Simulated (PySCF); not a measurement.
**C6H9O2 (doublet): density, localisation and related maps**

```xyz
17

C    -0.6877   -1.2133   -1.0777
C    -0.3512   -0.0552   -0.1403
C    -1.6129    0.4960    0.5213
C     0.7408   -0.4121    0.8750
C     1.9008    0.5271    0.5295
O     2.9839    0.5813    1.0979
C     1.4372    1.2944   -0.5651
O     0.2038    1.0076   -0.9603
H    -1.3778   -0.8769   -1.8472
H    -1.1475   -2.0216   -0.5165
H     0.2160   -1.5814   -1.5579
H    -1.3653    1.3493    1.1487
H    -2.3206    0.8172   -0.2384
H    -2.0742   -0.2742    1.1332
H     0.4238   -0.2437    1.9042
H     1.0675   -1.4482    0.7879
H     1.9565    2.0659   -1.1041
```

Geometry: GFN2-xTB.

Level of theory: PySCF 2.14.0, density-fitted response routines, UKS B3LYP, pcH-1 on C H O, non-relativistic, mean-field spin-orbit, GIAO.

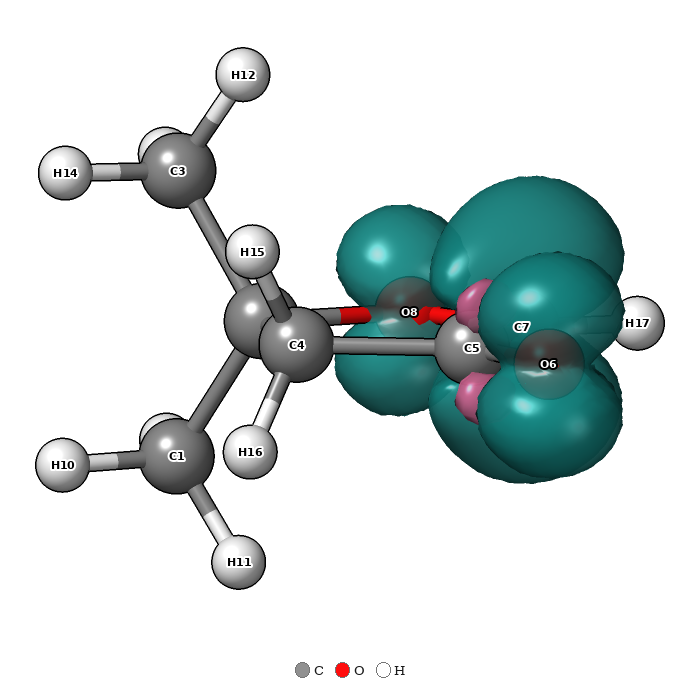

Figure 1. Isosurfaces of the spin density (α minus β) at +0.03 (teal) and −0.03 e/Å³ (pink), seen at a tilt.

> Where is the unpaired spin?

The unpaired spin (1 electron) lies mostly on C7 (about 0.4), O6 (about 0.3) and O8 (about 0.2), in electrons by Hirshfeld's partition.

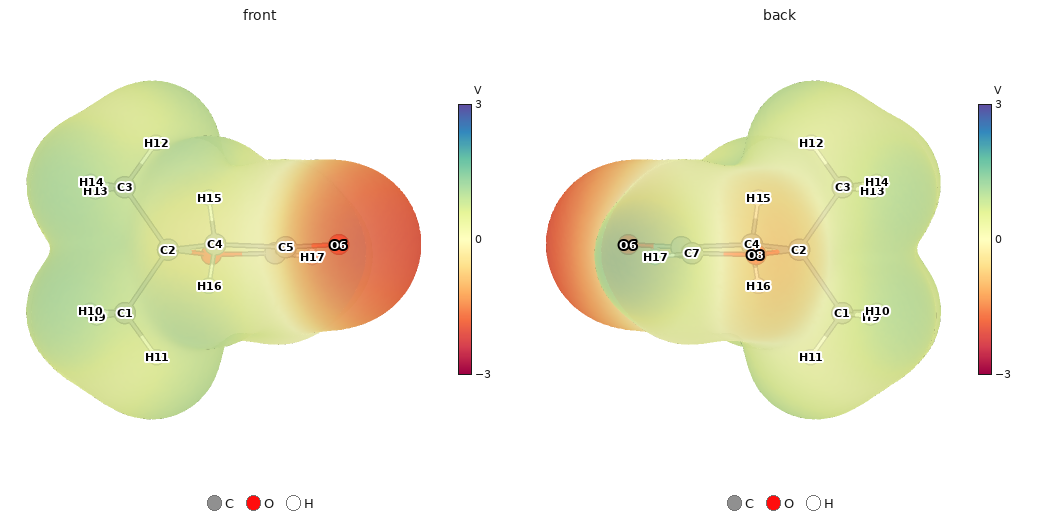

Figure 2. The electrostatic potential painted on the density surface at 0.002 e/bohr³, seen from the front and from behind; red is negative and blue positive.

> Where is the surface potential most negative and most positive?

The most negative region (about −2.0 V) lies over O6, the most positive (about +1.2 V) over H17. O6 is a likely acceptor of a hydrogen bond.

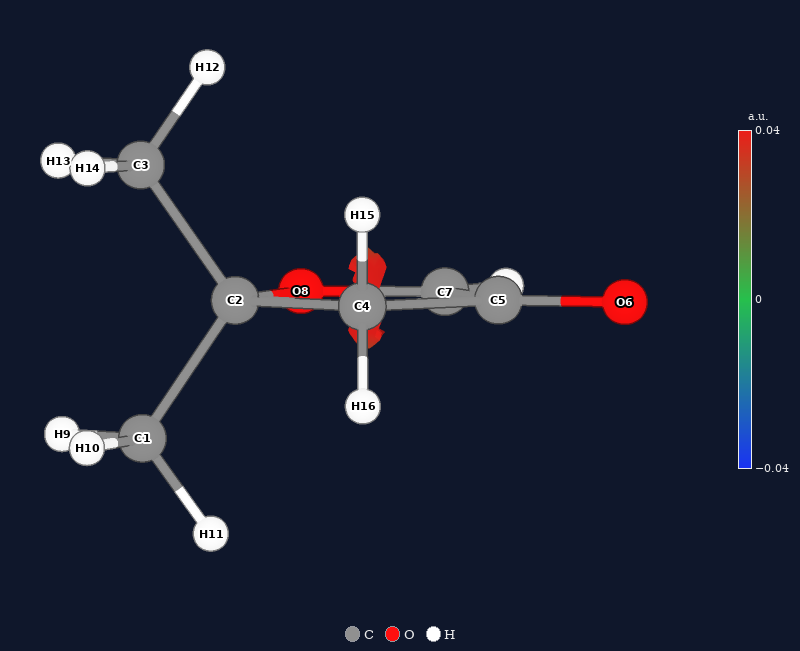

Figure 3. Non-covalent interaction (NCI) plot: the surface where the reduced density gradient is 0.5, for densities under 0.05 a.u., coloured by sign(λ₂)ρ; seen at a tilt.

> What holds or crowds the atoms apart from the covalent bonds?

Inside the ring or cage of C2, C4, C5, C7 and O8: steric crowding (red).

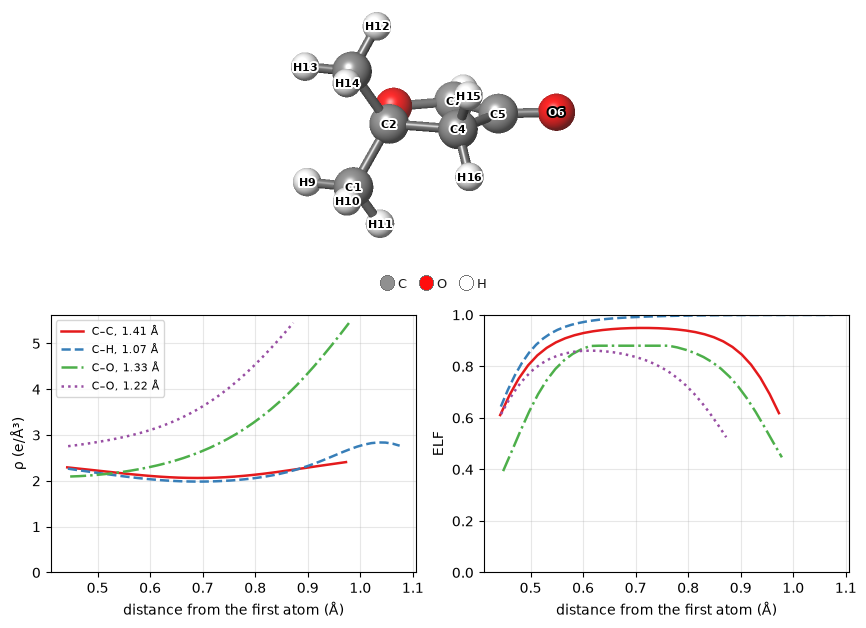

Figure 4. Total electron density and electron localisation function along straight lines between neighbouring atoms. The curves leave out the atomic cores. The structure is drawn too.

> Compare the contacts.

C–C (1.41 Å): ρ at the midpoint is about 2.1 e/Å³; the ELF peaks at about 0.95 between the atoms (a covalent bond).
C–H (1.07 Å): ρ is about 2.1 e/Å³ halfway; the ELF climbs to about 1 towards the hydrogen, as it does in any bond to H: an ordinary covalent bond to hydrogen.
C–O (1.33 Å): ρ is about 2.5 e/Å³ halfway; the ELF peaks at about 0.90 between the atoms: a polar covalent bond.
C–O (1.22 Å): ρ is about 3.2 e/Å³ halfway; the ELF peaks at about 0.85 between the atoms: a multiple bond.

Run time: the PySCF run behind this (17 atoms in its input) took 80 s of wall time on one thread of Arm Neoverse V2, with a peak memory of 1 GiB. The host was shared, so the time is rough.
